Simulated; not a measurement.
# Selenium, beta-Sn type under r²SCAN: ground state and equation of state, part 2 of 2

What does r²SCAN give for selenium in the beta-Sn type structure? We relax it, solve it on a dense k-mesh, switch on spin-orbit coupling, then scale the cell to 7 volumes from 88 to 112 % of the relaxed one and try a fit of the equation of state. The k-meshes are 12×12×8 for the relaxation; 22×22×11 for the dense run; 14×14×7 for spin-orbit coupling; 15×15×8 for the volumes.

DFT, r2SCAN, plane waves (500 eV) with PAW, scalar-relativistic. Earlier steps stand in the parts before.

### 3 The energy on a finer k-mesh

input.yaml

```yaml
crystal:
  lattice:
    - [-3.04186519, 2.6958073439, 1.3931766888]
    - [2.6958073439, -3.04186519, 1.3931766888]
    - [3.5370932897, 3.5370932897, -2.0269822677]
  atoms:
    - { symbol: Se, position: [0.0605863643, 0.9394136357, 0.0] }
    - { symbol: Se, position: [0.6894136357, 0.3105863643, 0.5] }
hamiltonian:
  xc: r2scan
  pseudopotentials:
    kind: paw
    paw:
      Se: "pseudopotentials/Se.paw"
basis:
  ecutwfc: 500
  fft_grid_basis: typed
kpoints:
  mp_grid: { grid: [22, 22, 11], shift: [0, 0, 0] }
magnetization:
  spin_polarized: false
scf:
  occupations: { method: fermi_dirac, width: 0.1 }
```

Launch:

```sh
dft run input.yaml --threads 1 --pin off --max-ram 3584MiB --backend cpu --events-out ev --progress --plain --runs-dir out
```

Log, shortened:

```text
[...]
Pseudopotentials: kind: paw
Pseudopotential: Se, paw, valence charge 16, recommended cutoff 500 eV (meta_gga), <dir>
Functional definition: r2SCAN
[...]
Crystal: 2 atoms, lattice volume = 52.523 Å³
Basis set: ecut = 500 eV, 1339 PW (Γ), exchange–correlation on 128×128×160 points (64 copies of the dense FFT grid, shifted against one another)
[...]
SCF iter   6: F=-10955.834139 eV  HF=-10955.834139 eV  |F-HF|=1.42e-10  |Δ(HF+E_count)|=   5.83e-8  Δρ=1.39e-6  dr2=1.05e-9  dr2_τ=2.80e-11  ethr=7.77e-11  ⟨swp⟩=1.0  Hψ=86115  notcnv=0
[...]
SCF converged after 6 iterations
Free energy (F): -10955.834139 eV
[...]
E sigma→0 (E₀):  -10955.823000 eV
Entropy (-TS):   -0.022279 eV (-11.139 meV/atom)
Fermi energy:    7.287099 eV
[...]
```

It took 2.4 min on 1 thread of Intel Xeon Platinum 8259CL at 2.50GHz (Skylake/Cascade Lake), shared host; peak memory 1.8 GiB.

### 4 Spin-orbit coupling switched on

Edit input.yaml of step 3 so:

```diff
@@ -11,3 +11,3 @@
   pseudopotentials:
-    kind: paw
+    kind: paw_fr
     paw:
@@ -18,5 +18,6 @@
 kpoints:
-  mp_grid: { grid: [22, 22, 11], shift: [0, 0, 0] }
+  mp_grid: { grid: [14, 14, 7], shift: [0, 0, 0] }
 magnetization:
-  spin_polarized: false
+  noncollinear: true
+  spin_orbit: true
 scf:
```

Launch:

```sh
dft run input.yaml --threads 1 --pin off --max-ram 3584MiB --backend cpu --events-out ev --progress --plain --runs-dir out
```

Log, shortened:

```text
[...]
Pseudopotentials: kind: paw_fr
Pseudopotential: Se, paw_fr, valence charge 16, recommended cutoff 500 eV (meta_gga), <dir>
[... 1 set-up line as earlier in the session ...]
[...]
non-collinear run that drives no moment, with spin-orbit: no starting moment large enough to seed its density (crystal.atoms[].spin), no starting occupations that ask for one, no magnetisation constraint and no magnetic field, so the semilocal B_xc is pinned to zero
[...]
SCF converged after 7 iterations
Magnetization: |M| = 0.0000 μB,  M = (+0.0000, +0.0000, +0.0000) μB
Absolute magnetization: 0.0000 μB (∫|m|)
  site 0: m = (+0.0000, +0.0000, +0.0000) μB, |m| = 0.0000 μB  (R = 1.04 Å)
  site 1: m = (+0.0000, +0.0000, +0.0000) μB, |m| = 0.0000 μB  (R = 1.04 Å)
Free energy (F): -10949.270092 eV
[...]
E sigma→0 (E₀):  -10949.258174 eV
Entropy (-TS):   -0.023837 eV (-11.919 meV/atom)
Fermi energy:    7.317477 eV
[...]
```

It took 3.4 min on 1 thread of Intel Xeon Platinum 8259CL at 2.50GHz (Skylake/Cascade Lake), shared host; peak memory 1.7 GiB.

Side by side:

|  | scalar-relativistic | with spin-orbit coupling |
| --- | --- | --- |
| k-mesh | 22×22×11 | 14×14×7 |
| gap on the mesh | none (levels filled in part) | none (levels filled in part) |

The meshes differ, so small differences between the columns need not come from spin-orbit coupling.

### 5 Equation of state: 88 %

input.yaml

```yaml
crystal:
  lattice:
    - [-2.9149706548, 2.5833489676, 1.3350588902]
    - [2.5833489676, -2.9149706548, 1.3350588902]
    - [3.389539805, 3.389539805, -1.9424246175]
  atoms:
    - { symbol: Se, position: [0.0605863643, 0.9394136357, 0.0] }
    - { symbol: Se, position: [0.6894136357, 0.3105863643, 0.5] }
hamiltonian:
  xc: r2scan
  pseudopotentials:
    kind: paw
    paw:
      Se: "pseudopotentials/Se.paw"
basis:
  ecutwfc: 500
  fft_grid_basis: typed
kpoints:
  mp_grid: { grid: [15, 15, 8], shift: [0, 0, 0] }
magnetization:
  spin_polarized: false
scf:
  occupations: { method: fermi_dirac, width: 0.1 }
  lower_state_search: "off"
output:
  stress: true
```

Launch:

```sh
dft run input.yaml --threads 1 --pin off --max-ram 3584MiB --backend cpu --events-out ev --progress --plain --runs-dir out
```

Log, shortened:

```text
[...]
[... 3 set-up lines as earlier in the session ...]
[...]
Crystal: 2 atoms, lattice volume = 46.221 Å³
Basis set: ecut = 500 eV, 1161 PW (Γ), exchange–correlation on 128×128×160 points (64 copies of the dense FFT grid, shifted against one another)
[...]
SCF converged after 7 iterations
Free energy (F): -10955.667866 eV
[...]
E sigma→0 (E₀):  -10955.659795 eV
Entropy (-TS):   -0.016142 eV (-8.071 meV/atom)
Fermi energy:    9.309615 eV
[...]
--- Stress (GPa, compression-positive) ---
        9.036948       5.813834       0.569766
        5.813834       9.036948       0.569766
        0.569766       0.569766      10.872272
  P = ⅓ Tr σ = 9.6487 GPa (96.487 kbar)
```

It took 70 s on 1 thread of Intel Xeon Platinum 8259CL at 2.50GHz (Skylake/Cascade Lake), shared host; peak memory 1 GiB.

### 6 Equation of state: 92 %

Edit input.yaml of step 5 so:

```diff
@@ -2,5 +2,5 @@
   lattice:
-    - [-2.9149706548, 2.5833489676, 1.3350588902]
-    - [2.5833489676, -2.9149706548, 1.3350588902]
-    - [3.389539805, 3.389539805, -1.9424246175]
+    - [-2.9584840947, 2.6219121003, 1.3549880805]
+    - [2.6219121003, -2.9584840947, 1.3549880805]
+    - [3.4401374109, 3.4401374109, -1.9714203045]
   atoms:
@@ -26 +26,5 @@
   stress: true
+  write_density: true
+  write_potential: true
+  elf: true
+  volumetric_format: npy
```

Launch:

```sh
dft run input.yaml --threads 1 --pin off --max-ram 3584MiB --backend cpu --events-out ev --progress --plain --runs-dir out
```

Log, shortened:

```text
[...]
[... 3 set-up lines as earlier in the session ...]
[...]
Crystal: 2 atoms, lattice volume = 48.322 Å³
Basis set: ecut = 500 eV, 1215 PW (Γ), exchange–correlation on 128×128×160 points (64 copies of the dense FFT grid, shifted against one another)
[...]
--- Stress (GPa, compression-positive) ---
        5.302062       3.502316       0.383259
        3.502316       5.302062       0.383259
        0.383259       0.383259       6.364741
  P = ⅓ Tr σ = 5.6563 GPa (56.563 kbar)
--- Band table (eV; the first three rows and the last of 488) ---
  k-point 0: bands = ["-41.0060", "-40.9606", "-40.9445", "-40.9311", "-40.8585", "-40.8198", "-40.7529", "-40.7494", "-40.7471", "-40.7387", "-8.7413", "-3.8035", "1.1306", "5.8062", "5.9893", "10.5937", "11.4030", "13.5662", "14.7460", "15.9809"]
[...]
```

Run time: 98 s. Hardware: 1 thread of Intel Xeon Platinum 8259CL at 2.50GHz (Skylake/Cascade Lake), shared host; peak memory 1 GiB.

The maps below are laid out on this run's own conventional cell (a, b, c = 2.751, 7.892, 4.451 Å).

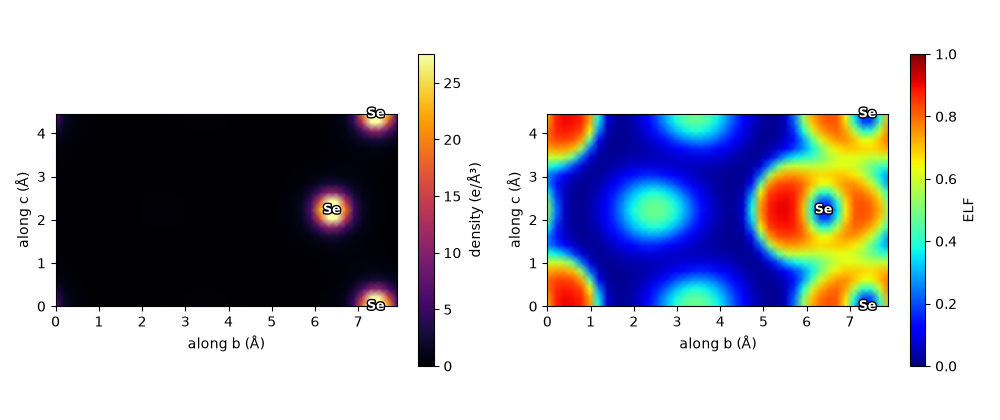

Density (left) and ELF (right) in a lattice plane of the grid's cell (edges 7.89 and 4.45 Å, at 0.000 of the third edge), which holds Se. Only atoms in the plane are labelled; the density scale stops at 27.55 e/Å³. Both are smooth fields of the valence electrons: close to the nuclei they are not physical.

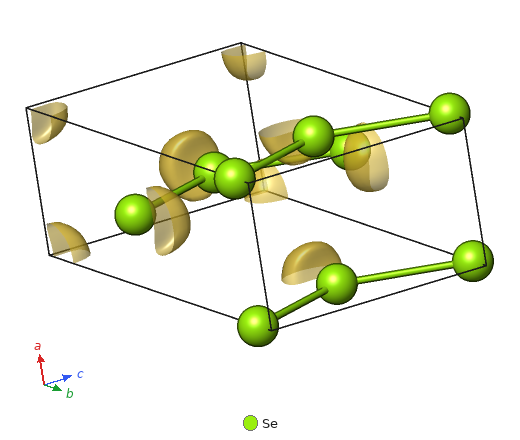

Surface of ELF = 0.85, drawn in one cell.

Maxima of ELF outside the ion cores: 0.91 beside Se, off the lines to its neighbours, 0.9 Å from Se.

### 7 Equation of state: 96 %

Edit input.yaml of step 6 so:

```diff
@@ -2,5 +2,5 @@
   lattice:
-    - [-2.9584840947, 2.6219121003, 1.3549880805]
-    - [2.6219121003, -2.9584840947, 1.3549880805]
-    - [3.4401374109, 3.4401374109, -1.9714203045]
+    - [-3.000753864, 2.6593730486, 1.3743476686]
+    - [2.6593730486, -3.000753864, 1.3743476686]
+    - [3.4892888717, 3.4892888717, -1.9995872572]
   atoms:
@@ -26,5 +26 @@
   stress: true
-  write_density: true
-  write_potential: true
-  elf: true
-  volumetric_format: npy
```

Launch:

```sh
dft run input.yaml --threads 1 --pin off --max-ram 3584MiB --backend cpu --events-out ev --progress --plain --runs-dir out
```

Log, shortened:

```text
[...]
[... 3 set-up lines as earlier in the session ...]
[...]
Crystal: 2 atoms, lattice volume = 50.423 Å³
Basis set: ecut = 500 eV, 1295 PW (Γ), exchange–correlation on 128×128×160 points (64 copies of the dense FFT grid, shifted against one another)
[...]
SCF converged after 6 iterations
Free energy (F): -10955.819647 eV
[...]
E sigma→0 (E₀):  -10955.810088 eV
Entropy (-TS):   -0.019117 eV (-9.558 meV/atom)
Fermi energy:    7.903240 eV
[...]
--- Stress (GPa, compression-positive) ---
        2.290630       1.629164       0.226468
        1.629164       2.290630       0.226468
        0.226468       0.226468       2.772792
  P = ⅓ Tr σ = 2.4514 GPa (24.514 kbar)
```

It took 62 s on 1 thread of Intel Xeon Platinum 8259CL at 2.50GHz (Skylake/Cascade Lake), shared host; peak memory 1.1 GiB.

### 8 Equation of state: 100 %

Edit input.yaml of step 7 so:

```diff
@@ -2,5 +2,5 @@
   lattice:
-    - [-3.000753864, 2.6593730486, 1.3743476686]
-    - [2.6593730486, -3.000753864, 1.3743476686]
-    - [3.4892888717, 3.4892888717, -1.9995872572]
+    - [-3.04186519, 2.6958073439, 1.3931766888]
+    - [2.6958073439, -3.04186519, 1.3931766888]
+    - [3.5370932897, 3.5370932897, -2.0269822677]
   atoms:
```

Launch:

```sh
dft run input.yaml --threads 1 --pin off --max-ram 3584MiB --backend cpu --events-out ev --progress --plain --runs-dir out
```

Log, shortened:

```text
[...]
[... 3 set-up lines as earlier in the session ...]
[...]
Crystal: 2 atoms, lattice volume = 52.523 Å³
Basis set: ecut = 500 eV, 1339 PW (Γ), exchange–correlation on 128×128×160 points (64 copies of the dense FFT grid, shifted against one another)
[...]
SCF converged after 6 iterations
Free energy (F): -10955.834284 eV
[...]
E sigma→0 (E₀):  -10955.823872 eV
Entropy (-TS):   -0.020824 eV (-10.412 meV/atom)
Fermi energy:    7.283545 eV
[...]
--- Stress (GPa, compression-positive) ---
       -0.142753       0.105348       0.094127
        0.105348      -0.142753       0.094127
        0.094127       0.094127      -0.090326
  P = ⅓ Tr σ = -0.1253 GPa (-1.253 kbar)
```

Wall time 62 s (1 thread of Intel Xeon Platinum 8259CL at 2.50GHz (Skylake/Cascade Lake), shared host); peak memory 1.1 GiB.

### 9 Equation of state: 104 %

Edit input.yaml of step 8 so:

```diff
@@ -2,5 +2,5 @@
   lattice:
-    - [-3.04186519, 2.6958073439, 1.3931766888]
-    - [2.6958073439, -3.04186519, 1.3931766888]
-    - [3.5370932897, 3.5370932897, -2.0269822677]
+    - [-3.0818943224, 2.7312825613, 1.4115100634]
+    - [2.7312825613, -3.0818943224, 1.4115100634]
+    - [3.5836393287, 3.5836393287, -2.0536561459]
   atoms:
@@ -26 +26,5 @@
   stress: true
+  write_density: true
+  write_potential: true
+  elf: true
+  volumetric_format: npy
```

Launch:

```sh
dft run input.yaml --threads 1 --pin off --max-ram 3584MiB --backend cpu --events-out ev --progress --plain --runs-dir out
```

Log, shortened:

```text
[...]
[... 3 set-up lines as earlier in the session ...]
[...]
Crystal: 2 atoms, lattice volume = 54.624 Å³
Basis set: ecut = 500 eV, 1379 PW (Γ), exchange–correlation on 128×128×160 points (64 copies of the dense FFT grid, shifted against one another)
[...]
--- Stress (GPa, compression-positive) ---
       -2.110938      -1.136190      -0.018107
       -1.136190      -2.110938      -0.018107
       -0.018107      -0.018107      -2.370166
  P = ⅓ Tr σ = -2.1973 GPa (-21.973 kbar)
--- Band table (eV; the first three rows and the last of 488) ---
  k-point 0: bands = ["-42.6093", "-42.5779", "-42.5683", "-42.5590", "-42.4733", "-42.4474", "-42.3812", "-42.3789", "-42.3692", "-42.3638", "-9.5217", "-5.4412", "0.2292", "4.4064", "4.6029", "8.4213", "9.3275", "10.8783", "12.8087", "14.1974"]
[...]
```

Run time: 80 s. Hardware: 1 thread of Intel Xeon Platinum 8259CL at 2.50GHz (Skylake/Cascade Lake), shared host; peak memory 1.1 GiB.

### 10 Equation of state: 108 %

Edit input.yaml of step 9 so:

```diff
@@ -2,5 +2,5 @@
   lattice:
-    - [-3.0818943224, 2.7312825613, 1.4115100634]
-    - [2.7312825613, -3.0818943224, 1.4115100634]
-    - [3.5836393287, 3.5836393287, -2.0536561459]
+    - [-3.1209097848, 2.7658594289, 1.4293791764]
+    - [2.7658594289, -3.1209097848, 1.4293791764]
+    - [3.629006668, 3.629006668, -2.0796545533]
   atoms:
@@ -26,5 +26 @@
   stress: true
-  write_density: true
-  write_potential: true
-  elf: true
-  volumetric_format: npy
```

Launch:

```sh
dft run input.yaml --threads 1 --pin off --max-ram 3584MiB --backend cpu --events-out ev --progress --plain --runs-dir out
```

Log, shortened:

```text
[...]
[... 3 set-up lines as earlier in the session ...]
[...]
Crystal: 2 atoms, lattice volume = 56.725 Å³
Basis set: ecut = 500 eV, 1423 PW (Γ), exchange–correlation on 144×144×180 points (64 copies of the dense FFT grid, shifted against one another)
[...]
SCF converged after 6 iterations
Free energy (F): -10955.778433 eV
[...]
E sigma→0 (E₀):  -10955.766239 eV
Entropy (-TS):   -0.024386 eV (-12.193 meV/atom)
Fermi energy:    6.181502 eV
[...]
--- Stress (GPa, compression-positive) ---
       -3.702023      -2.147739      -0.113650
       -2.147739      -3.702023      -0.113650
       -0.113650      -0.113650      -4.181893
  P = ⅓ Tr σ = -3.8620 GPa (-38.620 kbar)
```

Wall time 77 s (1 thread of Intel Xeon Platinum 8259CL at 2.50GHz (Skylake/Cascade Lake), shared host); peak memory 1.2 GiB.

### 11 Equation of state: 112 %

Edit input.yaml of step 10 so:

```diff
@@ -2,5 +2,5 @@
   lattice:
-    - [-3.1209097848, 2.7658594289, 1.4293791764]
-    - [2.7658594289, -3.1209097848, 1.4293791764]
-    - [3.629006668, 3.629006668, -2.0796545533]
+    - [-3.1589734115, 2.7995927466, 1.4468123479]
+    - [2.7995927466, -3.1589734115, 1.4468123479]
+    - [3.6732672089, 3.6732672089, -2.1050186939]
   atoms:
```

Launch:

```sh
dft run input.yaml --threads 1 --pin off --max-ram 3584MiB --backend cpu --events-out ev --progress --plain --runs-dir out
```

Log, shortened:

```text
[...]
[... 3 set-up lines as earlier in the session ...]
[...]
Crystal: 2 atoms, lattice volume = 58.826 Å³
Basis set: ecut = 500 eV, 1495 PW (Γ), exchange–correlation on 144×144×180 points (64 copies of the dense FFT grid, shifted against one another)
[...]
SCF converged after 6 iterations
Free energy (F): -10955.718719 eV
[...]
E sigma→0 (E₀):  -10955.705629 eV
Entropy (-TS):   -0.026181 eV (-13.090 meV/atom)
Fermi energy:    5.689751 eV
[...]
--- Stress (GPa, compression-positive) ---
       -4.985464      -2.970435      -0.195124
       -2.970435      -4.985464      -0.195124
       -0.195124      -0.195124      -5.616736
  P = ⅓ Tr σ = -5.1959 GPa (-51.959 kbar)
```

Wall time 86 s (1 thread of Intel Xeon Platinum 8259CL at 2.50GHz (Skylake/Cascade Lake), shared host); peak memory 1.2 GiB.

### 12 Fitting the volumes

All volumes keep the relaxed shape and fractional coordinates.

| V (Å³/atom) | E − E₀ (meV/atom) | P from the stress (GPa) | P from the fit (GPa) |
| --- | --- | --- | --- |
| 23.110 | 82.1 | 9.65 | 9.61 |
| 24.161 | 32.7 | 5.66 | 5.60 |
| 25.211 | 6.9 | 2.45 | 2.39 |
| 26.262 | 0.0 | -0.13 | -0.19 |
| 27.312 | 8.3 | -2.20 | -2.26 |
| 28.363 | 28.9 | -3.86 | -3.93 |
| 29.413 | 59.2 | -5.20 | -5.27 |

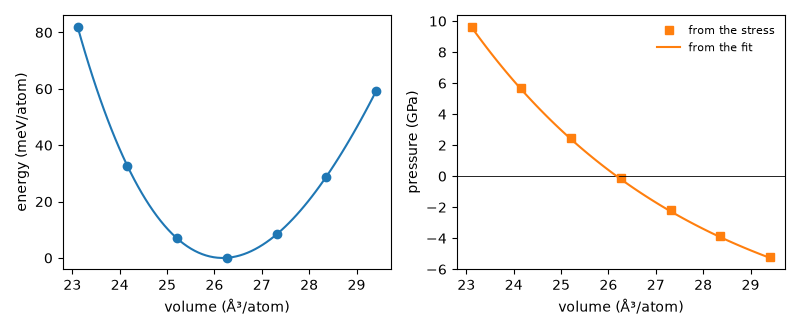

Energy and pressure against volume; the lines are the Birch-Murnaghan fit.

Fit (Birch-Murnaghan, third order): V₀ = 26.175 Å³/atom, B₀ = 58 GPa, B₀′ = 4.4, largest residual 0.01 meV/atom.

Fit and stress differ a little: one follows E(σ → 0), the other the smeared free energy.

### 13 Results

The summary covers parts 1 to 2.

| quantity | value |
| --- | --- |
| space group (spins left aside) | C2/c (No. 15) |
| conventional cell | a = 2.829 Å, b = 8.114 Å, c = 4.576 Å, β = 90.41° |
| volume | 26.262 Å³/atom |
| shortest distance | 2.516 Å |
| gap on the mesh | none (levels filled in part) |
| relative to trigonal (grey) selenium | +215 meV/atom |
| V₀, B₀, B₀′ | 26.175 Å³/atom, 58 GPa, 4.4 |

**Reading.** The relaxation enlarged the cell by 14.7 % in volume. The cell has left its prototype: it ends as C2/c. What follows belongs to that structure, not to the type named at the start. The mesh has less symmetry than the lattice, which may have let the distortion in. It lies 215 meV/atom above the element's reference form at the same level (trigonal (grey) selenium, from a run of its own), so it is far from stable. Levels at the Fermi energy are filled in part, as in a metal. The total energy of the spin-orbit run lies +3.3 eV/atom from the scalar one, but the two kinds of run don't share a zero of energy: only differences within one kind count. B₀ comes out at 58 GPa; letting shape and positions relax at each volume could only lower it.
